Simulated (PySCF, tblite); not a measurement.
**C₆H₁₅BSSi: geometry, infrared bands and NMR shifts**

Wanted: the infrared bands and NMR shifts of C₆H₁₅BSSi (`C=CC[Si@@H](S)CB(C)C`), by calculation.

Computed with tblite 0.8.0 and PySCF 2.14.0, with density-fitted response routines of our own, on a single molecule in the gas phase. Atoms count from 0, in the outputs and in this text.

### 1 The molecule as given

24 atoms, charge 0, multiplicity 1; geometry from: force field or distance geometry start.

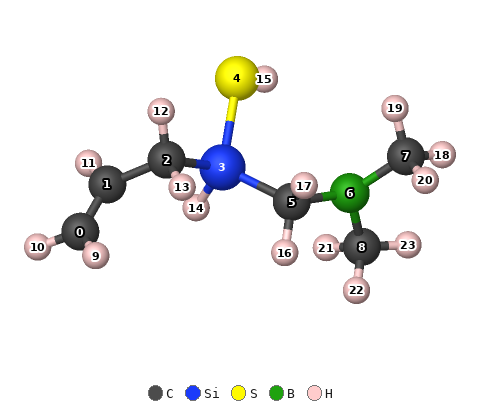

As it starts; carbon dark grey, silicon blue, sulfur yellow, boron green, hydrogen pink, atoms numbered.

### 2 Relaxing the molecule with GFN2-xTB

The job: settings as JSON, then the geometry in Å.

```
{"job": {"kind": "relax", "xc": "GFN2-xTB", "basis": "xTB"}, "charge": 0, "multiplicity": 1}
C     -4.113300     0.238500     0.737100
C     -3.356700    -0.120200    -0.283600
C     -2.177700     0.717700    -0.723800
Si    -0.686100    -0.370500    -0.532700
S     -0.092500    -0.954800    -2.495400
C      0.605300     0.606600     0.345800
B      2.066200    -0.032700     0.197600
C      3.197600     0.793500    -0.508300
C      2.491100    -1.045900     1.353000
H     -4.002900     1.140300     1.318200
H     -4.944800    -0.434100     0.995100
H     -3.540200    -1.052700    -0.808800
H     -2.301300     1.034700    -1.778700
H     -2.067000     1.611700    -0.063400
H     -1.073700    -1.537500     0.275400
H      0.765800    -2.061800    -2.491400
H      0.376400     0.601200     1.455200
H      0.671600     1.659200     0.048800
H      4.150100     0.213500    -0.524900
H      2.962700     1.046300    -1.562800
H      3.388500     1.728000     0.081300
H      1.901600    -1.983200     1.290300
H      2.196100    -0.548500     2.325700
H      3.571700    -1.229600     1.357800
```

The run is started by

```sh
$ OMP_NUM_THREADS=1 python probes_run.py task.json out
```

The driver reads the jobs from task.json and runs them one after another.

The log of the run:

```text
step      E/eV     max force
  0    -725.09741    2.149
  1    -725.37378    1.351
  2    -725.52365    0.914
  3    -725.57747    0.576
  4    -725.62936    0.576
  5    -725.65687    0.413
  6    -725.69120    0.402
  7    -725.73217    0.410
  8    -725.75759    0.356
  9    -725.78470    0.336
 10    -725.80281    0.223
 11    -725.81578    0.235
 12    -725.82353    0.225
 13    -725.83030    0.191
 14    -725.83649    0.172
 15    -725.84183    0.199
 16    -725.84611    0.164
 17    -725.84934    0.112
 18    -725.85169    0.126
 19    -725.85351    0.106
 20    -725.85516    0.099
 21    -725.85709    0.133
 22    -725.85948    0.153
 23    -725.86221    0.133
 24    -725.86505    0.106
 25    -725.86791    0.132
 26    -725.87067    0.135
 27    -725.87287    0.106
 28    -725.87427    0.074
 29    -725.87528    0.086
 30    -725.87634    0.115
 31    -725.87760    0.125
 32    -725.87894    0.102
 33    -725.88017    0.072
 34    -725.88131    0.081
 35    -725.88249    0.101
 36    -725.88381    0.091
 37    -725.88523    0.085
 38    -725.88680    0.092
 39    -725.88848    0.125
 40    -725.89010    0.138
 41    -725.89156    0.104
 42    -725.89302    0.088
 43    -725.89481    0.125
 44    -725.89705    0.131
 45    -725.89920    0.101
 46    -725.90116    0.097
 47    -725.90366    0.126
 48    -725.90634    0.170
 49    -725.90881    0.140
 50    -725.91091    0.104
 51    -725.91281    0.096
 52    -725.91439    0.116
 53    -725.91486    0.158
 54    -725.91636    0.073
 55    -725.91694    0.060
 56    -725.91781    0.064
 57    -725.91845    0.079
 58    -725.91935    0.069
 59    -725.91989    0.039
 60    -725.92020    0.035
 61    -725.92042    0.032
 62    -725.92068    0.038
 63    -725.92090    0.030
 64    -725.92107    0.026
 65    -725.92122    0.026
 66    -725.92140    0.033
 67    -725.92162    0.035
 68    -725.92183    0.035
 69    -725.92202    0.043
 70    -725.92221    0.038
 71    -725.92243    0.033
 72    -725.92262    0.026
 73    -725.92273    0.022
 74    -725.92281    0.021
 75    -725.92289    0.019
 76    -725.92298    0.020
 77    -725.92306    0.017
 78    -725.92311    0.016
 79    -725.92316    0.019
 80    -725.92323    0.024
 81    -725.92333    0.027
 82    -725.92343    0.021
 83    -725.92351    0.020
 84    -725.92359    0.023
 85    -725.92370    0.028
 86    -725.92386    0.035
 87    -725.92407    0.036
 88    -725.92426    0.042
 89    -725.92446    0.044
 90    -725.92469    0.038
 91    -725.92498    0.045
 92    -725.92532    0.039
 93    -725.92563    0.031
 94    -725.92590    0.034
 95    -725.92609    0.033
 96    -725.92629    0.034
 97    -725.92649    0.030
 98    -725.92682    0.030
 99    -725.92713    0.033
100    -725.92736    0.032
101    -725.92761    0.036
102    -725.92789    0.037
103    -725.92820    0.036
104    -725.92848    0.040
105    -725.92872    0.043
106    -725.92895    0.043
107    -725.92925    0.039
108    -725.92977    0.040
109    -725.92998    0.035
110    -725.93022    0.034
111    -725.93042    0.032
112    -725.93070    0.034
113    -725.93092    0.030
114    -725.93108    0.022
115    -725.93119    0.022
116    -725.93130    0.025
117    -725.93145    0.027
118    -725.93160    0.023
119    -725.93172    0.022
120    -725.93179    0.022
121    -725.93184    0.016
122    -725.93191    0.015
123    -725.93196    0.018
124    -725.93201    0.015
125    -725.93204    0.012
126    -725.93207    0.011
127    -725.93210    0.010
128    -725.93213    0.012
129    -725.93216    0.011
130    -725.93219    0.013
131    -725.93222    0.013
132    -725.93226    0.013
133    -725.93229    0.016
134    -725.93234    0.016
135    -725.93241    0.020
136    -725.93250    0.023
137    -725.93262    0.024
138    -725.93274    0.023
139    -725.93289    0.025
140    -725.93305    0.027
141    -725.93320    0.025
142    -725.93335    0.023
143    -725.93350    0.023
144    -725.93367    0.026
145    -725.93387    0.030
146    -725.93408    0.033
147    -725.93427    0.033
148    -725.93445    0.031
149    -725.93465    0.030
150    -725.93485    0.044
151    -725.93503    0.053
152    -725.93529    0.030
153    -725.93566    0.029
154    -725.93593    0.031
155    -725.93639    0.051
156    -725.93685    0.064
157    -725.93748    0.060
158    -725.93835    0.055
159    -725.93893    0.055
160    -725.93918    0.073
161    -725.93955    0.068
162    -725.93987    0.039
163    -725.94008    0.020
164    -725.94028    0.028
165    -725.94037    0.027
166    -725.94047    0.019
167    -725.94058    0.019
168    -725.94071    0.024
169    -725.94083    0.032
170    -725.94094    0.037
171    -725.94107    0.030
172    -725.94122    0.023
173    -725.94138    0.026
174    -725.94153    0.029
175    -725.94165    0.028
176    -725.94175    0.020
177    -725.94183    0.020
178    -725.94192    0.019
179    -725.94200    0.019
180    -725.94209    0.015
181    -725.94215    0.015
182    -725.94222    0.016
183    -725.94228    0.016
184    -725.94234    0.017
185    -725.94240    0.018
186    -725.94248    0.021
187    -725.94257    0.022
188    -725.94269    0.023
189    -725.94283    0.025
190    -725.94297    0.023
191    -725.94314    0.030
192    -725.94331    0.029
193    -725.94352    0.032
194    -725.94372    0.032
195    -725.94391    0.028
196    -725.94409    0.033
197    -725.94439    0.036
198    -725.94477    0.045
199    -725.94527    0.054
200    -725.94581    0.055
201    -725.94638    0.061
202    -725.94665    0.076
203    -725.94733    0.053
204    -725.94802    0.057
205    -725.94891    0.049
206    -725.94945    0.065
207    -725.94995    0.064
208    -725.95052    0.063
209    -725.95101    0.051
210    -725.95146    0.043
211    -725.95210    0.049
212    -725.95244    0.051
213    -725.95265    0.031
214    -725.95284    0.031
215    -725.95304    0.029
216    -725.95335    0.027
217    -725.95349    0.028
218    -725.95365    0.026
219    -725.95381    0.021
220    -725.95394    0.026
221    -725.95412    0.029
222    -725.95435    0.037
223    -725.95470    0.042
224    -725.95517    0.051
225    -725.95579    0.052
226    -725.95638    0.071
227    -725.95718    0.060
228    -725.95778    0.072
229    -725.95854    0.055
230    -725.95918    0.070
231    -725.95964    0.050
232    -725.95996    0.049
233    -725.96025    0.053
234    -725.96060    0.057
235    -725.96098    0.050
236    -725.96172    0.052
237    -725.96229    0.060
238    -725.96285    0.048
239    -725.96319    0.076
240    -725.96364    0.038
241    -725.96401    0.048
242    -725.96440    0.048
243    -725.96457    0.049
244    -725.96487    0.030
245    -725.96510    0.039
246    -725.96539    0.037
247    -725.96567    0.042
248    -725.96585    0.028
249    -725.96600    0.037
250    -725.96614    0.030
251    -725.96626    0.039
252    -725.96639    0.025
253    -725.96651    0.020
254    -725.96664    0.030
255    -725.96677    0.035
256    -725.96692    0.030
257    -725.96706    0.024
258    -725.96711    0.065
259    -725.96731    0.026
260    -725.96744    0.017
261    -725.96768    0.025
262    -725.96781    0.038
263    -725.96797    0.029
264    -725.96816    0.026
265    -725.96829    0.035
266    -725.96829    0.059
267    -725.96847    0.021
268    -725.96855    0.018
269    -725.96871    0.018
270    -725.96876    0.019
271    -725.96885    0.016
272    -725.96889    0.015
273    -725.96893    0.016
274    -725.96897    0.015
275    -725.96901    0.010
276    -725.96904    0.012
277    -725.96908    0.017
278    -725.96911    0.018
279    -725.96914    0.014
280    -725.96916    0.010
281    -725.96917    0.009
```

It took 5.2 s on 1 thread of Arm Neoverse N1, shared host.

Step by step: (not every step is listed)

```
step  energy from step 0 (eV)  largest force (eV/Å)
   0                   0.0000                2.1491
   1                  -0.2764                1.3506
   2                  -0.4262                0.9144
   3                  -0.4801                0.5759
   4                  -0.5320                0.5758
   5                  -0.5595                0.4130
   6                  -0.5938                0.4016
   7                  -0.6348                0.4105
   8                  -0.6602                0.3564
  34                  -0.7839                0.0811
  60                  -0.8228                0.0350
  86                  -0.8265                0.0354
 112                  -0.8333                0.0344
 138                  -0.8353                0.0230
 164                  -0.8429                0.0282
 190                  -0.8456                0.0232
 216                  -0.8559                0.0270
 242                  -0.8670                0.0483
 268                  -0.8711                0.0185
 276                  -0.8716                0.0123
 277                  -0.8717                0.0167
 278                  -0.8717                0.0175
 279                  -0.8717                0.0139
 280                  -0.8718                0.0105
 281                  -0.8718                0.0094
```

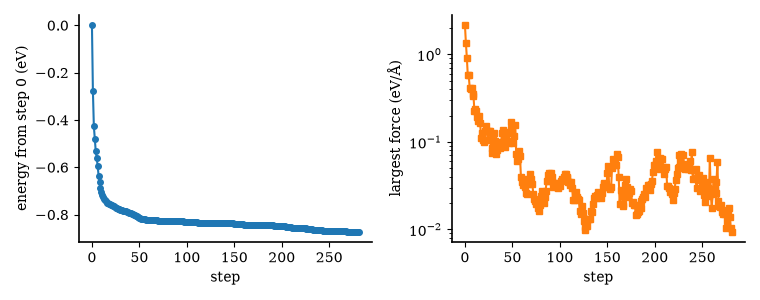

Energy and largest force along the relaxation.

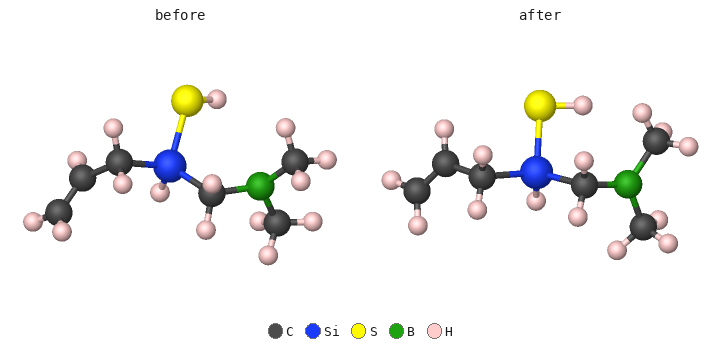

The geometry before (left) and after (right).

Distances of close pairs at the start and the end, largest changes first:

```
  bond  before (Å)  after (Å)  change (Å)
S4–H15       1.401      1.322      -0.079
Si3–C5       1.842      1.910      +0.068
C2–Si3       1.856      1.908      +0.052
C8–H22       1.132      1.088      -0.044
C5–H16       1.133      1.089      -0.044
 C5–B6       1.602      1.562      -0.039
C7–H20       1.121      1.090      -0.032
Si3–S4       2.132      2.162      +0.030
```

The end geometry stands in the next job.

(Continued in part 2 of 2.)
